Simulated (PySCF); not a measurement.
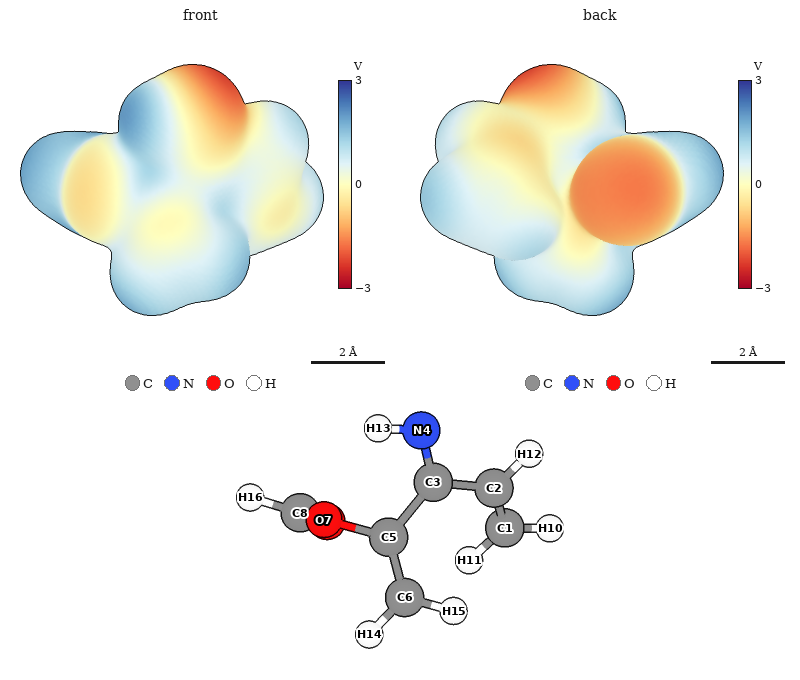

*C6H7NO2 (SMILES [H]/N=C(/C=C)C(=C)OC=O). The molecular electrostatic potential painted on the density surface at 0.004 e/bohr³, seen from the front and from behind; the colour scale runs from red (negative) to blue (positive). The bare structure is drawn below in the same view.*

Geometry: GFN2-xTB.

Computed with PBE0/pcSseg-1, SCF density, gas phase, non-relativistic in PySCF 2.14.0.

Input

```
{"job": {"kind": "nmr", "xc": "PBE0", "basis": "pcSseg-1", "pop": false}, "charge": 0, "multiplicity": 1}
C      1.295908     0.417143    -1.774546
C      1.475715    -0.600019    -0.942304
C      0.648458    -0.867041     0.232572
N      1.152152    -1.545552     1.175923
C     -0.740956    -0.330854     0.268898
C     -1.601009    -0.354930    -0.737070
O     -1.147469     0.118806     1.541099
C     -0.883479     1.382489     1.844170
O     -0.371348     2.194187     1.136156
H      1.969033     0.591753    -2.596639
H      0.493624     1.125328    -1.650338
H      2.321070    -1.266139    -1.039516
H      0.544751    -1.684016     1.981554
H     -2.611519    -0.001509    -0.620190
H     -1.316110    -0.749731    -1.694676
H     -1.228822     1.570085     2.874905
```

Run with:

```sh
OMP_NUM_THREADS=1 python ens_run.py task.json out
```

Which sites attract a positive test charge, and which a negative one?

A positive charge is drawn to the negative regions and a negative charge to the positive ones. The most negative region (about −2.1 V) lies over N4, the most positive (about +1.9 V) over H13 and H16. N4 is a likely acceptor of a hydrogen bond.

Time and hardware: the PBE0/pcSseg-1 NMR shielding run behind this (16 atoms in its input) took 98 s on one thread of Intel Xeon at 2.5 GHz, with a peak memory of 0.87 GiB. The host was shared with other jobs, which can slow a run.
